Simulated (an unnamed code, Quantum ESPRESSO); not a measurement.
**Cs (Im-3m): electron–phonon coupling with Quantum ESPRESSO**

What λ does ph.x give for Cs (Im-3m), and how does it hang on the broadening?

Program: the unnamed code and Quantum ESPRESSO 7.5. Level of theory: DFT PBE, scalar-relativistic, plane waves, PAW, in the first sound run; inputs show where later runs differ. Results are calculated unless marked as measured.

**1. Starting point**

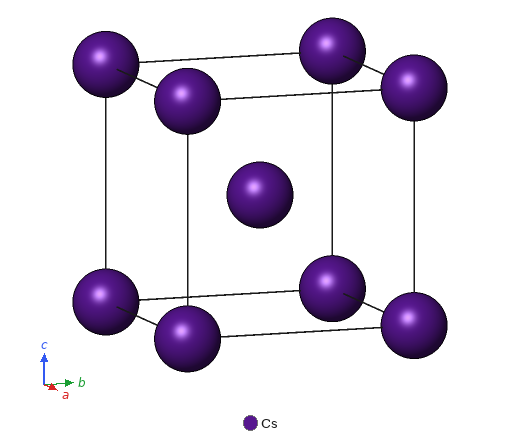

The starting structure, seen slightly off an axis (caesium purple). This picture shows the conventional cell, with its axes. Some periodic images of atoms are drawn too.

As a file:

```cif
data_structure
_symmetry_space_group_name_H-M 'Im-3m'
_symmetry_Int_Tables_number 229
_cell_length_a 6.0670
_cell_length_b 6.0670
_cell_length_c 6.0670
_cell_angle_alpha 90.000
_cell_angle_beta 90.000
_cell_angle_gamma 90.000
_cell_volume 223.32
loop_
_atom_site_label
_atom_site_type_symbol
_atom_site_symmetry_multiplicity
_atom_site_Wyckoff_symbol
_atom_site_fract_x
_atom_site_fract_y
_atom_site_fract_z
_atom_site_occupancy
Cs1 Cs 2 a 0.00000 0.00000 0.00000 1
```

**2. Relaxing cell and atoms**

Lattice constant and positions set the bands and the force constants, so the cell is relaxed first.

Contents of input.yaml:

```yaml
crystal:
  lattice:
    - [-3.0335, 3.0335, 3.0335]
    - [3.0335, -3.0335, 3.0335]
    - [3.0335, 3.0335, -3.0335]
  atoms:
    - { symbol: Cs, position: [0.0, 0.0, 0.0] }
kpoints:
  mp_grid: { grid: [8, 8, 8] }
hamiltonian:
  xc: pbe
scf:
  occupations: { method: gaussian, width: 0.1 }
output:
  forces: true
  stress: true
  eigenvalues: true
relax:
  adjacent_minimum: "off"
  f_tol: 0.005
  max_steps: 80
  cell: { stress_tol: 0.05 }
```

On the command line:

```bash
$ dft run input.yaml --threads 4 --pin off --max-ram 8192MiB --backend cpu --events-out ev --progress --plain --runs-dir out
```

Numbers of over 12 decimals in the logs are rounded to 6 here.

Log:

```text
[the first part of the log is left out]
  E_local      = -396.581278  (includes V_loc(G=0)·N_el)
  E_nonlocal   = 30.215028
  E_hartree    = 139.079829
  E_xc         = -172.849736
  E_vxc        = -124.505313  (∫ρ·V_xc dr)
  E_paw        = -5066.757604  (= ΣΔE_a)
  E_vpaw       = -20.819101  (= ΣTr[D̂ρ^β])
  E_aug_tail   = -0.000001  (compensation charges beyond the density's cutoff)
  E_ewald      = -344.576236
  E_smearing   = -0.010103  (= −TS)
  E_closure    = 0.000000  (closes the sum)
  Σ components = -5670.763311   (vs F -5670.763311, Δ=0.00e0)
--- Forces (eV/Å), atoms counted from 1 ---
  atom   1  Cs     0.00000000    -0.00000000     0.00000000
  max |Σ_I F_I| component: 6.16e-32 eV/Å
--- Stress (GPa, compression-positive) ---
        0.004344      -0.000000       0.000000
       -0.000000       0.004344      -0.000000
       -0.000000      -0.000000       0.004344
  P = ⅓ Tr σ = 0.0043 GPa (0.043 kbar)
--- Band table (eV; the first three rows and the last of 29) ---
  k-point 0: bands = ["-21.7004", "-8.4479", "-8.4479", "-8.4479", "0.5000", "4.6434", "4.6434", "4.6434", "5.4914"]
  k-point 1: bands = ["-21.6995", "-8.4676", "-8.4543", "-8.4479", "0.6688", "4.4577", "4.4676", "4.8108", "5.2834"]
  k-point 2: bands = ["-21.6973", "-8.5141", "-8.4697", "-8.4480", "1.1378", "3.8851", "4.1433", "5.3016", "5.3383"]
  k-point 28: bands = ["-21.6893", "-8.5408", "-8.5408", "-8.5408", "2.8239", "2.8239", "5.1153", "5.1153", "5.1153"]
--- Relaxed structure (3 steps of the walk, 3 accepted, 1 SCFs on fresh bases) ---
  F+E_penalty+E_count = -5670.76331148 eV   max|allowed force component| = 0.000e0 eV/Å   (the final SCF, on the basis selected at the relaxed cell)
  cell:  # Å, volume = 116.8327 Å³
    - [-3.079650, 3.079650, 3.079650]
    - [3.079650, -3.079650, 3.079650]
    - [3.079650, 3.079650, -3.079650]
  atoms:
    - { symbol: Cs, position: [0.0, 0.0, 0.0] }
```

Run time: 1.9 s. Hardware: 4 threads of Arm Neoverse V2, shared host; peak memory 0.37 GiB; 6.7 s of CPU time.

Relaxation path:

| step | energy less that of the first step (eV) | largest force component (eV/Å) | pressure (GPa) | volume (Å³) |
| --- | --- | --- | --- | --- |
| 1 | 0.0000 | 0.0000 | 0.10 | 111.66 |
| 2 | -0.0002 | 0.0000 | 0.09 | 112.04 |
| 3 | -0.0016 | 0.0000 | 0.00 | 116.83 |
| 4 | -0.0016 | 0.0000 | 0.00 | 116.83 |

The log counts 1 steps on a newly chosen plane-wave basis, not all of them marked here; energy and pressure can jump at such steps.

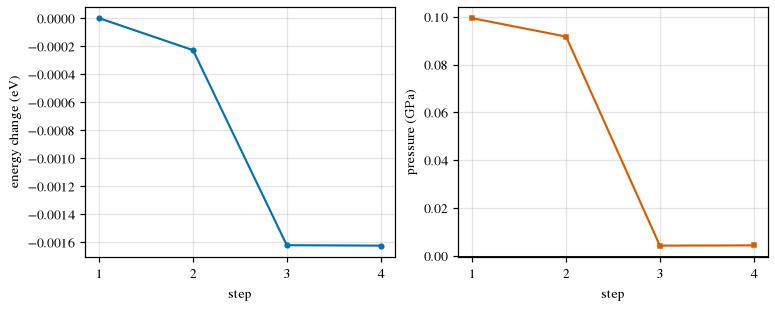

Energy and pressure along the relaxation.

| conventional cell, symmetrised | before | after | change |
| --- | --- | --- | --- |
| a (Å) | 6.067 | 6.159 | +1.5 % |
| b (Å) | 6.067 | 6.159 | +1.5 % |
| c (Å) | 6.067 | 6.159 | +1.5 % |
| volume (Å³/atom) | 111.66 | 116.83 | +4.6 % |

The relaxed structure:

```xyz
1
Lattice="-3.0797 3.0797 3.0797 3.0797 -3.0797 3.0797 3.0797 3.0797 -3.0797" Properties=species:S:1:pos:R:3 pbc="T T T"
Cs    0.0000    0.0000    0.0000
```

This step gave:

- pressure: 0.004344 GPa
- volume per atom: 116.8 Å³
- metallic on mesh: yes
- gap on the k-mesh: 0 eV

The largest force is now zero by symmetry and the largest stress component 0.0043 GPa.

**3. Second program, ground state**

ph.x needs a tightly converged ground state on the same k mesh; the cell is that of the step before.

This step: DFT PBE, scalar-relativistic, plane waves, GBRV ultrasoft pseudopotentials (Quantum ESPRESSO 7.5).

Contents of pw.in:

```
&CONTROL
  calculation = 'scf'
  prefix      = 'x'
  outdir      = './tmp'
  pseudo_dir  = './pseudo'
  tprnfor     = .true.
  tstress     = .true.
/
&SYSTEM
  ibrav       = 0
  nat         = 1
  ntyp        = 1
  ecutwfc     = 45.0
  ecutrho     = 360.0
  occupations = 'smearing'
  smearing    = 'fd'
  degauss     = 0.00734986
  nbnd        = 11
/
&ELECTRONS
  conv_thr    = 1.0d-11
  mixing_beta = 0.5
/
ATOMIC_SPECIES
 Cs    132.9055  Cs.upf
CELL_PARAMETERS angstrom
    -3.079650414    3.079650414    3.079650414
     3.079650414   -3.079650414    3.079650414
     3.079650414    3.079650414   -3.079650414
ATOMIC_POSITIONS crystal
 Cs     0.000000000   0.000000000   0.000000000
K_POINTS automatic
 8 8 8 0 0 0
```

On the command line:

```bash
$ OMP_NUM_THREADS=1 mpirun -n 4 pw.x -nk 4 -in pw.in > pw.x.log
```

Log:

```text
Program PWSCF v.7.5

     This program is part of the open-source Quantum ESPRESSO suite
     for quantum simulation of materials; please cite
         "P. Giannozzi et al., J. Phys.:Condens. Matter 21 395502 (2009);
         "P. Giannozzi et al., J. Phys.:Condens. Matter 29 465901 (2017);
         "P. Giannozzi et al., J. Chem. Phys. 152 154105 (2020);
     in publications or presentations arising from this work. More details at

     Message from routine setup:
     using ibrav=0 with symmetry is DISCOURAGED, use correct ibrav instead

     G-vector sticks info
     --------------------
     sticks:   dense  smooth     PW     G-vecs:    dense   smooth      PW
     Sum        2751    1375    451                90927    32181    5979

     Using Slab Decomposition

     bravais-lattice index     =            0
     lattice parameter (alat)  =      10.0800  a.u.
     unit-cell volume          =     788.4258 (a.u.)^3
     number of atoms/cell      =            1
     number of atomic types    =            1
     number of electrons       =         9.00
     number of Kohn-Sham states=           11
     kinetic-energy cutoff     =      45.0000  Ry
     charge density cutoff     =     360.0000  Ry
     scf convergence threshold =      1.0E-11
     mixing beta               =       0.5000
     number of iterations used =            8  plain     mixing
     Exchange-correlation= SLA  PW   PBE  PBE
                           (   1   4   3   4   0   0   0)

     celldm(1)=  10.080009  celldm(2)=   0.000000  celldm(3)=   0.000000
     celldm(4)=   0.000000  celldm(5)=   0.000000  celldm(6)=   0.000000

     crystal axes: (cart. coord. in units of alat)
               a(1) = (  -0.577350   0.577350   0.577350 )
               a(2) = (   0.577350  -0.577350   0.577350 )
               a(3) = (   0.577350   0.577350  -0.577350 )

     reciprocal axes: (cart. coord. in units 2 pi/alat)
               b(1) = ( -0.000000  0.866025  0.866025 )
               b(2) = (  0.866025 -0.000000  0.866025 )
               b(3) = (  0.866025  0.866025  0.000000 )

     PseudoPot. # 1 for Cs read from file:
     ./pseudo/Cs.upf
     Pseudo is Ultrasoft + core correction, Zval =  9.0
     Using radial grid of  905 points,  6 beta functions with:
                l(1) =   0
                l(2) =   0
                l(3) =   1
                l(4) =   1
                l(5) =   2
                l(6) =   2
     Q(r) pseudized with  6 coefficients,  rinner =    1.500   1.500   1.500
                                                       1.500   1.500

     atomic species   valence    mass     pseudopotential
     Cs                9.00   132.90550     Cs( 1.00)

     48 Sym. Ops., with inversion, found

   Cartesian axes

     site n.     atom                  positions (alat units)
         1        Cs     tau(   1) = (   0.0000000   0.0000000   0.0000000  )

     number of k points=    29  Fermi-Dirac smearing, width (Ry)=  0.0073
                       cart. coord. in units 2pi/alat
        k(    1) = (   0.0000000   0.0000000   0.0000000), wk =   0.0039062
        k(    2) = (   0.1082532   0.1082532   0.0000000), wk =   0.0468750
        k(    3) = (   0.2165064   0.2165064   0.0000000), wk =   0.0468750
        k(    4) = (   0.3247595   0.3247595   0.0000000), wk =   0.0468750
        k(    5) = (  -0.4330127  -0.4330127   0.0000000), wk =   0.0234375
        k(    6) = (   0.2165064   0.1082532   0.1082532), wk =   0.0937500
        k(    7) = (   0.3247595   0.2165064   0.1082532), wk =   0.1875000
        k(    8) = (   0.4330127   0.3247595   0.1082532), wk =   0.1875000
        k(    9) = (   0.4330127   0.2165064   0.2165064), wk =   0.0937500
        k(   10) = (   0.5412659   0.3247595   0.2165064), wk =   0.0937500
        k(   11) = (   0.2165064   0.2165064   0.2165064), wk =   0.0312500
        k(   12) = (   0.3247595   0.3247595   0.2165064), wk =   0.0937500
        k(   13) = (   0.4330127   0.4330127   0.2165064), wk =   0.0468750
        k(   14) = (   0.0000000   0.0000000   0.2165064), wk =   0.0234375
        k(   15) = (   0.4330127   0.3247595   0.3247595), wk =   0.0937500
        k(   16) = (   0.0000000  -0.1082532   0.3247595), wk =   0.0937500
[...]
k(   22) = (   0.4330127   0.4330127   0.4330127), wk =   0.0078125
        k(   23) = (   0.0000000   0.0000000   0.4330127), wk =   0.0234375
        k(   24) = (  -0.0000000  -0.1082532   0.5412659), wk =   0.0937500
        k(   25) = (  -0.8660254  -0.2165064  -0.2165064), wk =   0.0468750
        k(   26) = (  -0.7577722  -0.1082532  -0.2165064), wk =   0.0937500
        k(   27) = (  -0.0000000  -0.0000000   0.6495191), wk =   0.0234375
        k(   28) = (  -0.8660254  -0.1082532  -0.1082532), wk =   0.0468750
        k(   29) = (  -0.8660254  -0.8660254  -0.8660254), wk =   0.0039062

     Dense  grid:    90927 G-vectors     FFT dimensions: (  64,  64,  64)

     Smooth grid:    32181 G-vectors     FFT dimensions: (  45,  45,  45)

     Initial potential from superposition of free atoms

     starting charge       8.9606, renormalised to       9.0000
     Starting wfcs are   13 randomized atomic wfcs

     Self-consistent Calculation

     iteration #  1     ecut=    45.00 Ry     beta= 0.50
     Davidson diagonalization with overlap
     ethr =  1.00E-02,  avg # of iterations =  3.7

     Threshold (ethr) on eigenvalues was too large:
     Diagonalizing with lowered threshold

     Davidson diagonalization with overlap
     ethr =  1.50E-05,  avg # of iterations =  6.2

     total energy              =     -63.06664057 Ry
     estimated scf accuracy    <       0.00141514 Ry

     iteration #  2     ecut=    45.00 Ry     beta= 0.50
     Davidson diagonalization with overlap
     ethr =  1.57E-05,  avg # of iterations =  1.9

     total energy              =     -63.06681559 Ry
     estimated scf accuracy    <       0.00015031 Ry

     iteration #  3     ecut=    45.00 Ry     beta= 0.50
     Davidson diagonalization with overlap
     ethr =  1.67E-06,  avg # of iterations =  3.4

     total energy              =     -63.06684637 Ry
     estimated scf accuracy    <       0.00001741 Ry

     iteration #  4     ecut=    45.00 Ry     beta= 0.50
     Davidson diagonalization with overlap
     ethr =  1.93E-07,  avg # of iterations =  1.7

     total energy              =     -63.06684856 Ry
     estimated scf accuracy    <       0.00000014 Ry

     iteration #  5     ecut=    45.00 Ry     beta= 0.50
     Davidson diagonalization with overlap
     ethr =  1.55E-09,  avg # of iterations =  5.0

     total energy              =     -63.06684895 Ry
     estimated scf accuracy    <       0.00000004 Ry

     iteration #  6     ecut=    45.00 Ry     beta= 0.50
     Davidson diagonalization with overlap
     ethr =  4.99E-10,  avg # of iterations =  2.0

     total energy              =     -63.06684897 Ry
     estimated scf accuracy    <          3.2E-09 Ry

     iteration #  7     ecut=    45.00 Ry     beta= 0.50
     Davidson diagonalization with overlap
     ethr =  3.50E-11,  avg # of iterations =  3.7

     total energy              =     -63.06684898 Ry
     estimated scf accuracy    <          6.1E-10 Ry

     iteration #  8     ecut=    45.00 Ry     beta= 0.50
     Davidson diagonalization with overlap
     ethr =  6.80E-12,  avg # of iterations =  2.1

     total energy              =     -63.06684898 Ry
     estimated scf accuracy    <          1.3E-11 Ry

     iteration #  9     ecut=    45.00 Ry     beta= 0.50
     Davidson diagonalization with overlap
     ethr =  1.49E-13,  avg # of iterations =  3.8

     End of self-consistent calculation

          k = 0.0000 0.0000 0.0000 (  4093 PWs)   bands (ev):

   -21.6950  -8.4398  -8.4398  -8.4398   0.5131   4.6593   4.6593   4.6593
     5.5060   5.5060   7.4286

          k = 0.1083 0.1083 0.0000 (  4037 PWs)   bands (ev):

   -21.6941  -8.4594  -8.4462  -8.4398   0.6819   4.4732   4.4834   4.8267
     5.2982   5.4751   7.6561

          k = 0.2165 0.2165 0.0000 (  4020 PWs)   bands (ev):

   -21.6919  -8.5058  -8.4615  -8.4398   1.1509   3.8996   4.1589   5.3176
     5.3535   5.4928   7.6442

          k = 0.3248 0.3248 0.0000 (  4006 PWs)   bands (ev):

   -21.6897  -8.5510  -8.4767  -8.4399   1.7920   3.3473   3.9109   5.4302
     5.6838   6.0953   6.8981

          k =-0.4330-0.4330 0.0000 (  4010 PWs)   bands (ev):

   -21.6888  -8.5694  -8.4830  -8.4399   2.2184   3.0295   3.8219   5.3376
     5.9494   6.4026   6.9025

          k = 0.2165 0.1083 0.1083 (  4022 PWs)   bands (ev):

   -21.6925  -8.4913  -8.4535  -8.4444   1.0025   4.1068   4.2121   5.1515
     5.1573   5.6431   7.9309

          k = 0.3248 0.2165 0.1083 (  4009 PWs)   bands (ev):

   -21.6904  -8.5320  -8.4720  -8.4463   1.5744   3.5858   3.9222   5.2472
     5.7051   5.8103   7.1057

          k = 0.4330 0.3248 0.1083 (  4025 PWs)   bands (ev):

   -21.6888  -8.5592  -8.4868  -8.4467   2.2061   3.1312   3.7584   5.2337
     5.8630   6.3613   6.9113

          k = 0.4330 0.2165 0.2165 (  4018 PWs)   bands (ev):

   -21.6888  -8.5458  -8.4942  -8.4532   2.1944   3.2997   3.6043   5.3743
     5.5450   6.1548   6.9160

          k = 0.5413 0.3248 0.2165 (  4018 PWs)   bands (ev):

   -21.6882  -8.5453  -8.5107  -8.4549   2.7229   3.0263   3.3986   5.2781
     5.8061   5.8280   7.1402

          k = 0.2165 0.2165 0.2165 (  4006 PWs)   bands (ev):

   -21.6909  -8.5250  -8.4555  -8.4555   1.4468   3.7737   3.7737   5.5965
     5.5965   5.6414   7.5018

          k = 0.3248 0.3248 0.2165 (  4011 PWs)   bands (ev):

   -21.6893  -8.5452  -8.4796  -8.4574   2.0864   3.3470   3.5814   5.5716
     5.8626   5.8631   6.9576

          k = 0.4330 0.4330 0.2165 (  4012 PWs)   bands (ev):

   -21.6886  -8.5499  -8.4933  -8.4583   2.5730   3.0369   3.5196   5.2527
     5.9847   5.9872   7.0762

          k = 0.0000 0.0000 0.2165 (  4025 PWs)   bands (ev):

   -21.6932  -8.4644  -8.4527  -8.4527   0.8464   4.4803   4.4803   4.7160
     4.8474   5.7739   8.1722

          k = 0.4330 0.3248 0.3248 (  4006 PWs)   bands (ev):

   -21.6886  -8.5347  -8.5008  -8.4698   2.7300   3.1908   3.3030   5.0283
     5.8705   5.9910   7.1913

          k = 0.0000-0.1083 0.3248 (  4028 PWs)   bands (ev):

   -21.6911  -8.5044  -8.4684  -8.4552   1.3041   3.9141   4.2564   4.7025
     5.2731   5.8926   7.1693

          k =-0.0000-0.2165 0.4330 (  4030 PWs)   bands (ev):

[...]
k = 0.1083-0.1083 0.4330 (  4012 PWs)   bands (ev):

[...]
k =-0.8660-0.3248-0.3248 (  4016 PWs)   bands (ev):

[...]
k =-0.7578-0.2165-0.3248 (  4024 PWs)   bands (ev):

[...]
k =-0.6495-0.2165-0.2165 (  4018 PWs)   bands (ev):

[...]
k = 0.4330 0.4330 0.4330 (  4012 PWs)   bands (ev):

   -21.6885  -8.5035  -8.5035  -8.5035   3.1616   3.1616   3.1616   4.5032
     6.0270   6.0270   7.4438

          k = 0.0000 0.0000 0.4330 (  4004 PWs)   bands (ev):

   -21.6891  -8.5078  -8.4849  -8.4849   1.7243   3.7123   4.3978   4.3978
     5.3825   5.5391   7.1751

          k =-0.0000-0.1083 0.5413 (  4025 PWs)   bands (ev):

   -21.6872  -8.5365  -8.5012  -8.4882   2.2960   3.2755   4.3761   4.3883
     5.2349   5.9644   7.2941

          k =-0.8660-0.2165-0.2165 (  4020 PWs)   bands (ev):

   -21.6864  -8.5510  -8.5079  -8.4869   2.7807   2.9213   4.1607   4.3409
     5.5608   6.7280   6.7396

          k =-0.7578-0.1083-0.2165 (  4024 PWs)   bands (ev):

   -21.6859  -8.5407  -8.5229  -8.4930   2.7694   3.0394   3.9086   4.9074
     5.1935   6.4444   6.6977

          k =-0.0000-0.0000 0.6495 (  4024 PWs)   bands (ev):

   -21.6854  -8.5296  -8.5183  -8.5183   2.6602   3.0602   4.6953   4.7216
     4.7216   6.1261   7.3971

          k =-0.8660-0.1083-0.1083 (  4032 PWs)   bands (ev):

   -21.6846  -8.5379  -8.5253  -8.5192   2.8600   2.8980   4.4791   4.8426
     5.2555   6.6147   6.6181

          k =-0.8660-0.8660-0.8660 (  4028 PWs)   bands (ev):

   -21.6839  -8.5325  -8.5325  -8.5325   2.8381   2.8381   5.1291   5.1291
     5.1291   6.5752   6.5752

     the Fermi energy is     2.1698 ev

!    total energy              =     -63.06684898 Ry
     estimated scf accuracy    <          2.3E-12 Ry
     smearing contrib. (-TS)   =      -0.00316759 Ry
     internal energy E=F+TS    =     -63.06368139 Ry

     The total energy is F=E-TS. E is the sum of the following terms:
     one-electron contribution =     -17.72232836 Ry
     hartree contribution      =      10.12108354 Ry
     xc contribution           =     -30.13655035 Ry
     ewald contribution        =     -25.32588622 Ry

     convergence has been achieved in   9 iterations

     Forces acting on atoms (cartesian axes, Ry/au):

     atom    1 type  1   force =     0.00000000    0.00000000    0.00000000

     Total force =     0.000000     Total SCF correction =     0.000000

     Computing stress (Cartesian axis) and pressure

          total   stress  (Ry/bohr**3)                   (kbar)     P=       -0.02
  -0.00000012   0.00000000   0.00000000           -0.02        0.00        0.00
   0.00000000  -0.00000012  -0.00000000            0.00       -0.02       -0.00
   0.00000000   0.00000000  -0.00000012            0.00        0.00       -0.02

     Writing all to output data dir ./tmp/x.save/ :
     XML data file, charge density, pseudopotentials, collected wavefunctions

   JOB DONE.
```

Numbers from this step:

```
pressure : -0.002 GPa
```

With these potentials, mesh and smearing the cell is at -0.002 GPa.

(Continued in part 2 of 2.)

[Logs are printed without paths, hosts, clocks, repeated set-up lines and the standing remarks that a program may print on its own settings, such as how far it seeks lower states.]

[Hosts, paths, dates, database ids (printed as entryN), source tags and the programs' standing remarks are cut or masked in the printed files.]
